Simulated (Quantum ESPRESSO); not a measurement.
# Electron bands of GeH

A single layer of GeH with a hexagonal cell, 3.8 Å from its lowest to its highest nuclei; a = 4.071 Å in the plane. The plot shows bands taken from a PBE calculation by Quantum ESPRESSO (a plane-wave cutoff of 1578 eV). Dots are the computed points. Zero is the top of the valence band.

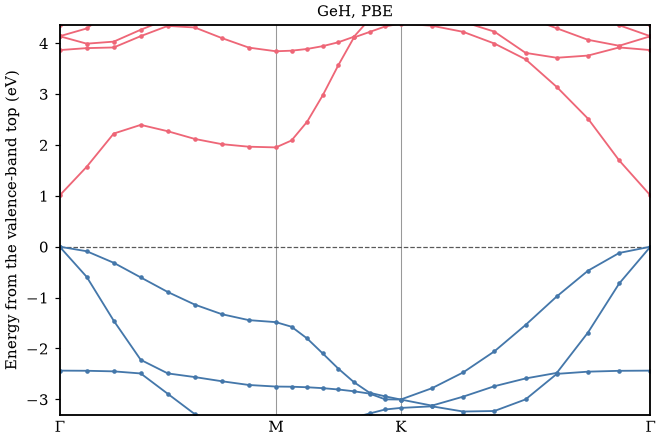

## Read from the plot

1. Where on the path is the highest filled state?
2. Where does the lowest empty state lie?
3. Is the gap on this path direct, and how large is it?

## Answers

1. At Γ.
2. At Γ.
3. Direct, 1.01 eV.

Gaps from PBE tend to fall short of measured ones, often by a third or more. The run leaves out spin–orbit coupling, which splits some of these bands by up to a few tenths of an eV.

Wall times in the study that this comes from, which may hold more runs than are used here (Quantum ESPRESSO's pw.x, PBE, GeH, 4 atoms, cutoff 116 Ry), all on 4 MPI ranks of Arm Neoverse V1, shared host:

| run | k-mesh | wall time |
| --- | --- | --- |
| SCF | 9×9×1 | 60 s |
| bands at fixed density | – | 29 s |

Each time is that of one step. Some steps read the files of earlier runs, which need not all be listed here.

[This study's Quantum ESPRESSO runs used version 7.5.]
